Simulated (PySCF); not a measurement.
Run report: HF, geometry relaxation

The run: geometry relaxation of HF. Method and program: RKS PBE0-D4/def2-TZVP, density fitting (PySCF 2.14.0).

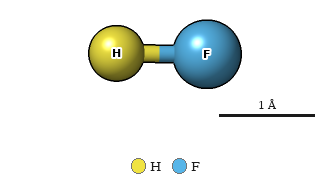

*The structure as given in the input (ball-and-stick view, seen on its broad side).*

Results in brief:

- outcome: converged
- total energy: −2731.8039 eV
- largest force (length of the vector) at the end: 0.006 eV/Å
- hardware: 4 threads of Arm Neoverse V2, 23 GiB of memory available, shared host
- wall time: 1.7 s (CPU time 3.8 s)
- peak memory: 0.31 GiB

The input:
```python
import json, numpy as np
from pyscf import gto, scf, dft, mp, cc
EV, BOHR = 27.211386245988, 0.529177210903
mol = gto.M(atom="""
H 0.189660 -0.192147 1.449038
F 0.146464 -0.975452 1.998721
""", basis="def2-tzvp", charge=0, spin=0, max_memory=8670, verbose=0)
def mean_field(mol, dm=None):
    mf = dft.RKS(mol, xc="pbe0").density_fit()
    mf.conv_tol = 1e-9; mf.grids.level = 4
    mf.kernel(dm0=dm)
    if not mf.converged: mf = mf.newton().run(mf.mo_coeff, mf.mo_occ)
    assert mf.converged
    return mf
def d4(mol):
    from pyscf.dispersion.dftd4 import DFTD4Dispersion
    real = gto.M(atom=[(mol.atom_pure_symbol(i), mol.atom_coord(i)) for i in range(2)], unit='B', charge=mol.charge, spin=None, basis='def2-svp', verbose=0)
    r = DFTD4Dispersion(real, xc="pbe0", atm=True).get_dispersion(grad=True); return r["energy"], r["gradient"]
def energy_and_gradient(mol, dm=None):
    mf = mean_field(mol, dm); e, g = d4(mol)
    return mf, (mf.e_tot + e) * EV, (mf.nuc_grad_method().kernel()[:2] + g) * EV / BOHR
out = {}
# rational-function steps on a BFGS-updated Hessian; the first Hessian (eV/A^2) comes from GFN2-xTB
H = np.load("h0.npy"); x = mol.atom_coords(unit="A").ravel(); dm = old = None; trust = 0.2; steps = []
for it in range(90):
    mol.set_geom_(x.reshape(-1, 3), unit="A"); mf, e, g = energy_and_gradient(mol, dm); g = g.ravel(); dm = mf.make_rdm1()
    print(f"relax step {it + 1}: E = {e:.6f} eV, largest force component {abs(g).max():.4f} eV/A", flush=True); steps.append([e, x.reshape(-1, 3).tolist(), (-g).reshape(-1, 3).tolist()])
    if abs(g).max() < 0.008: out['converged'] = True; break
    if old is not None:
        s, z = x - old[0], g - old[1]
        if s @ z > 1e-8: H = H + np.outer(z, z) / (s @ z) - np.outer(H @ s, H @ s) / (s @ H @ s)
        trust = max(0.03, trust / 2) if e > old[2] + 1e-4 else min(0.35, trust * 1.3)
    w, V = np.linalg.eigh(H); w = np.maximum(abs(w), 0.08); f = V.T @ g; M = np.diag(np.append(w, 0.0)); M[-1, :-1] = M[:-1, -1] = f
    dx = V @ (-f / (w - np.linalg.eigvalsh(M)[0])); big = np.linalg.norm(dx.reshape(-1, 3), axis=1).max(); dx *= min(1, trust / big)
    old = (x, g, e); x = x + dx
out.update(energy=e, forces=steps[-1][2], positions=steps[-1][1], steps=steps)
out['s2'] = mf.spin_square()[0]; out['nelec'] = mol.nelec
print(f"Total energy {out['energy']:.6f} eV, <S^2> {out['s2']:.4f}")
json.dump(out, open("out.json", "w"), default=float)
```

Run as:
```bash
OMP_NUM_THREADS=4 python run.py
```

Log:
```
relax step 1: E = -2731.764072 eV, largest force component 1.6422 eV/A
relax step 2: E = -2731.798155 eV, largest force component 0.7034 eV/A
relax step 3: E = -2731.803752 eV, largest force component 0.0942 eV/A
relax step 4: E = -2731.803862 eV, largest force component 0.0046 eV/A
```

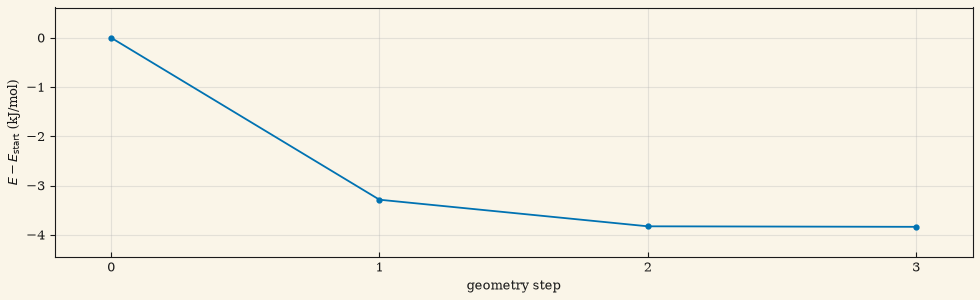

*Progress of the relaxation, step by step (the first geometry is step 0 here and step 1 in the log).*

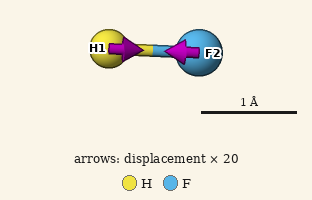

*The starting structure with the displacements as pink arrows, magnified 20 times (ball-and-stick view, seen at a tilt). The two geometries are laid on each other by the best rigid fit.*

Over 3 geometry steps the energy falls by 3.84 kJ/mol. The largest force component goes from 1.6 to 0.0046 eV/Å. The largest moves after the best rigid fit, 0.019 Å, are those of H1 and F2. Largest moves by element: H 0.019 Å, F 0.019 Å. Distances before and after: H1–F2 0.958 → 0.920 Å. (Atoms are counted from 1 in the order of the input.)

```
Total energy -2731.803862 eV, <S^2> 0.0000
```

Trajectory as extended XYZ (Å, eV, eV/Å), 4 frames, from step=1 to step=4:
```
2
Properties=species:S:1:pos:R:3:forces:R:3 step=1 energy=-2731.76407
H     0.1897   -0.1921    1.4490   -0.0906  -1.6422   1.1524
F     0.1465   -0.9755    1.9987    0.0903   1.6422  -1.1524
2
Properties=species:S:1:pos:R:3:forces:R:3 step=2 energy=-2731.79815
H     0.1879   -0.2132    1.4638    0.0389   0.7034  -0.4936
F     0.1470   -0.9545    1.9840   -0.0391  -0.7034   0.4935
2
Properties=species:S:1:pos:R:3:forces:R:3 step=3 energy=-2731.80375
H     0.1874   -0.2068    1.4593   -0.0052  -0.0942   0.0661
F     0.1457   -0.9607    1.9883    0.0050   0.0941  -0.0661
2
Properties=species:S:1:pos:R:3:forces:R:3 step=4 energy=-2731.80386
H     0.1864   -0.2077    1.4598   -0.0003  -0.0046   0.0032
F     0.1446   -0.9601    1.9878    0.0001   0.0045  -0.0032
```
